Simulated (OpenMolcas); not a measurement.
# BOF (fluoro(oxo)borane), step by step

Aim: the energy (HF/ANO-XS-MB), then a single-point energy (CASSCF(10,9)/ANO-XS-VDZ), then a single-point energy (CASPT2(10,9)/ANO-XS-VDZ) of BOF (fluoro(oxo)borane). 

Program for the calculation: OpenMolcas 26.06.

## (1) The structure to begin with

The species is BOF (3 atoms), meant as a singlet with charge 0. As SMILES, `O=BF`. The shape is that of a PBE0-D4/def2-TZVP optimisation.

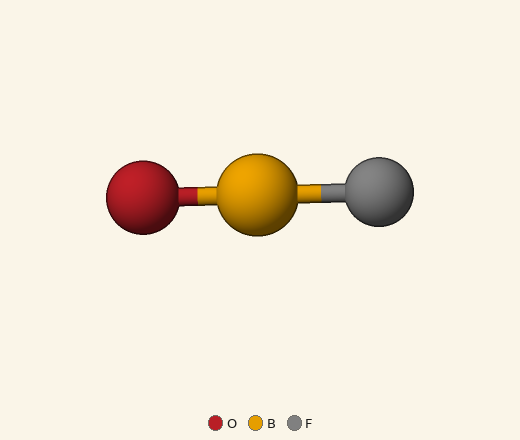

Viewed from a chosen angle; oxygen red, boron amber, fluorine grey.

## (2) A single-point energy at HF/ANO-XS-MB (DKH2) (run 1)

Input file step1.input:

```
>>> EXPORT MOLCAS_PRINT=2
&gateway
coord
3
angstrom
O        0.983100      -0.565100       0.479900
B        0.020300      -0.011600       0.009900
F       -1.003400       0.576800      -0.489800
basis=ANO-XS-MB
group=NoSym
&seward
relativistic=R02E00
&scf
prorbitals=0
```

Run with:

```bash
$ export MOLCAS_MEM=1860
$ pymolcas step1.input > step1.log
```

Log:

```text
--- Start Module: gateway ---
[...]
--- Stop Module: gateway /rc=_RC_ALL_IS_WELL_ ---
--- Start Module: seward ---
[...]
      Basis functions           15
--- Stop Module: seward /rc=_RC_ALL_IS_WELL_ ---
--- Start Module: scf ---
[...]
       Convergence after   9 Iterations
[...]
::    Total SCF energy                               -198.9603690464
[...]
      Total spin, S                                     0.0000000000
[...]
      Total electronic charge=   22.000000
      Total            charge=   -0.000000
[...]
      Dipole Moment (debye):
      Origin of the operator (angstrom)=   -0.0677    0.0390   -0.0331
                   X= -1.6508E+00               Y=  9.4924E-01               Z= -8.0591E-01           Total=  2.0678E+00
      Quadrupole Moment (debye*angstrom):
[...]
--- Stop Module: scf /rc=_RC_ALL_IS_WELL_ ---
[...]
```

Run time: 1.7 s. Hardware: 1 thread of Arm Neoverse V1, shared host; peak memory 0.37 GiB.

## (3) The energy at CASSCF(10,9)/ANO-XS-VDZ (DKH2) (run 2)

Input file step2.inp:

```
&GATEWAY
  COORD
  3
  angstrom
  O        0.983100      -0.565100       0.479900
  B        0.020300      -0.011600       0.009900
  F       -1.003400       0.576800      -0.489800
  BASIS=ANO-XS-MB
  GROUP=NoSym

&SEWARD
  RELATIVISTIC=R02E00

&RASSCF
  FILEORB=$CurrDir/step1.ScfOrb
  SPIN=1
  NACTEL=10 0 0
  INACTIVE=6
  RAS2=9
  ORBLISTING=Nothing
>>> COPY $Project.RunFile RUNFIL1
>>> COPY $Project.RasOrb INPORB

&GATEWAY
  COORD
  3
  angstrom
  O        0.983100      -0.565100       0.479900
  B        0.020300      -0.011600       0.009900
  F       -1.003400       0.576800      -0.489800
  BASIS=ANO-XS-VDZ
  GROUP=NoSym

&SEWARD
  RELATIVISTIC=R02E00
>>> COPY $Project.RunFile RUNFIL2

&EXPBAS

&RASSCF
  FILEORB=$Project.ExpOrb
  SPIN=1
  NACTEL=10 0 0
  INACTIVE=6
  RAS2=9
  ORBLISTING=Nothing
  ORBAPPEAR=Compact
```

Run with:

```bash
$ export MOLCAS_MEM=1860
$ pymolcas step2.inp > step2.log
```

Log:

```text
--- Start Module: gateway ---
[...]
--- Stop Module: gateway /rc=_RC_ALL_IS_WELL_ ---
[...]
      Basis functions           15
[...]
      Number of active orbitals                  9
[...]
      Spin quantum number                      0.0
[...]
      Active orbitals                            9
[...]
      Number of CSFs                          5292
[...]
      Number of root(s) required                 1
[...]
      Convergence after 26 iterations
[...]
      printout of CI-coefficients larger than  0.05 for root  1
      energy=    -199.054326
      conf/sym  111111111     Coeff  Weight
             1  222220000   0.96866 0.93830
             3  222202000  -0.09436 0.00890
            19  222udud00   0.08500 0.00722
            20  222uudd00   0.09274 0.00860
            65  22u2du0d0  -0.05996 0.00359
           179  222020200  -0.09117 0.00831
[...]
      Natural orbitals and occupation numbers for root  1
      sym 1:   1.993976   1.988282   1.980311   1.955402   1.953912   0.045407   0.049132   0.026054   0.007524
      ************************************************************************************************************************
      *                                                    Final results                                                     *
[...]
::    RASSCF root number  1 Total energy:   -199.05432621
[...]
      Basis functions           27
[...]
--- Start Module: expbas ---
[...]
--- Stop Module: expbas /rc=_RC_ALL_IS_WELL_ ---
--- Start Module: rasscf ---
[...]
      Convergence after 14 iterations
[...]
      Natural orbitals and occupation numbers for root  1
      sym 1:   1.995674   1.982867   1.975575   1.957618   1.956978   0.042924   0.046205   0.029244   0.012915
      ************************************************************************************************************************
      *                                                    Final results                                                     *
[...]
::    RASSCF root number  1 Total energy:   -199.27891223
[...]
      Total electronic charge=   22.000000
      Total            charge=   -0.000000
[...]
      Dipole Moment (debye):
      Origin of the operator (angstrom)=   -0.0677    0.0390   -0.0331
                   X= -1.0887E+00               Y=  6.2603E-01               Z= -5.3151E-01           Total=  1.3637E+00
      Quadrupole Moment (debye*angstrom):
[...]
--- Stop Module: rasscf /rc=_RC_ALL_IS_WELL_ ---
[...]
```

Wall time 6.6 s (1 thread of Arm Neoverse V1, shared host); peak memory 0.37 GiB.

## (4) A single-point energy at CASPT2(10,9)/ANO-XS-VDZ (DKH2, ipea shift 0.25 Eh, pt2 variant SS) (run 3)

Input file step3.inp:

```
&GATEWAY
  Coord
  3
  angstrom
  O        0.983100      -0.565100       0.479900
  B        0.020300      -0.011600       0.009900
  F       -1.003400       0.576800      -0.489800
  Basis=ANO-XS-VDZ
  Group=NoSym

&SEWARD
  Relativistic=R02E00

&RASSCF
  FileOrb=$CurrDir/step2.RasOrb
  Spin=1
  Nactel=10 0 0
  Inactive=6
  Ras2=9
  OrbListing=Nothing
  OrbAppear=Compact

&CASPT2
  Imaginary=0.2
```

Run with:

```bash
$ export MOLCAS_MEM=1860
$ pymolcas step3.inp > step3.log
```

Log:

```text
--- Start Module: gateway ---
[...]
--- Stop Module: gateway /rc=_RC_ALL_IS_WELL_ ---
[...]
      Basis functions           27
[...]
--- Start Module: rasscf ---
[...]
      Number of active orbitals                  9
[...]
      Spin quantum number                      0.0
[...]
      Active orbitals                            9
[...]
      Number of CSFs                          5292
[...]
      Number of root(s) required                 1
[...]
      Convergence after  6 iterations
[...]
      printout of CI-coefficients larger than  0.05 for root  1
      energy=    -199.278912
      conf/sym  111111111     Coeff  Weight
             1  222220000   0.96785 0.93673
             3  222202000  -0.09464 0.00896
            19  222udud00   0.08328 0.00693
            20  222uudd00   0.07967 0.00635
            65  22u2du0d0  -0.06456 0.00417
           179  222020200  -0.09341 0.00872
[...]
      Natural orbitals and occupation numbers for root  1
      sym 1:   1.995677   1.982869   1.975575   1.957618   1.956981   0.042921   0.046202   0.029243   0.012914
      ************************************************************************************************************************
      *                                                    Final results                                                     *
[...]
::    RASSCF root number  1 Total energy:   -199.27891223
[...]
      Total electronic charge=   22.000000
      Total            charge=   -0.000000
[...]
      Dipole Moment (debye):
      Origin of the operator (angstrom)=   -0.0677    0.0390   -0.0331
                   X= -1.0887E+00               Y=  6.2601E-01               Z= -5.3149E-01           Total=  1.3637E+00
      Quadrupole Moment (debye*angstrom):
[...]
--- Stop Module: rasscf /rc=_RC_ALL_IS_WELL_ ---
[...]
--- Start Module: caspt2 ---
[...]
      E2 (Variational):          -0.1488007964
      Total energy:            -199.4277130295
[...]
      Reference weight:           0.96183
[...]
::    CASPT2 Root  1     Total energy:   -199.42771303
[...]
--- Stop Module: caspt2 /rc=_RC_ALL_IS_WELL_ ---
[...]
```

It took 5.1 s on 1 thread of Arm Neoverse V1, shared host; peak memory 0.37 GiB.

## (5) Results

| quantity | value |
| --- | --- |
| run 1, HF/ANO-XS-MB: total energy | -198.96037 Eh |
| run 1, HF/ANO-XS-MB: dipole moment | 2.07 D |
| run 1, HF/ANO-XS-MB: HOMO energy | -16.22 eV |
| run 1, HF/ANO-XS-MB: LUMO energy | 3.57 eV |
| run 1, HF/ANO-XS-MB: HOMO–LUMO gap | 19.79 eV |
| run 2, CASSCF(10,9)/ANO-XS-VDZ: total energy | -199.27891 Eh |
| run 2, CASSCF(10,9)/ANO-XS-VDZ: dipole moment (CASSCF density) | 1.36 D |
| run 3, CASPT2(10,9)/ANO-XS-VDZ: total energy | -199.42771 Eh |
| run 3, CASPT2(10,9)/ANO-XS-VDZ: dipole moment (CASSCF density) | 1.36 D |

In words: Mulliken charges (run 2, CASSCF(10,9)/ANO-XS-VDZ) run from -0.25 on F3 to +0.47 on B2.
